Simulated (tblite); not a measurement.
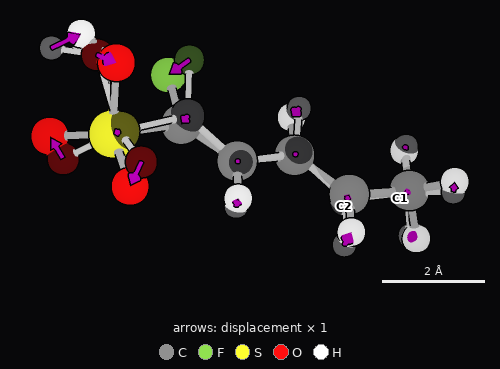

A relaxation of C5H7FO3S. The starting structure is drawn faded, the final one solid; purple arrows show the displacements, at their true length. The two geometries are superimposed by the best rigid fit.

The picture is a ball-and-stick view, seen from a free direction.

Method: tblite 0.8.0, GFN2-xTB geometry optimisation, gas phase. 

> What did the optimiser do to the structure, and how much energy did it gain?

An H atom moves most after the best rigid fit: 0.75 Å. By element the largest moves are H 0.75 Å, O 0.67 Å, F 0.59 Å, C 0.27 Å, S 0.17 Å. Some distances before and after: C–S 1.749 → 1.784 Å, H–O 0.984 → 0.959 Å, O–S 1.452 → 1.428 Å, C–C 1.353 → 1.335 Å. Among the angles between lasting bonds that change: F–C–S 120.7° → 111.0°, C–C–H 120.7° → 114.8°, C–C–S 118.3° → 123.2°. Among other motions, groups turn about C–S by about 35°. Over 110 geometry steps the energy falls by 24.1 kJ/mol. Cost: 1 s on 1 thread of Intel(R) Xeon(R) CPU @ 2.60GHz, on a shared host.
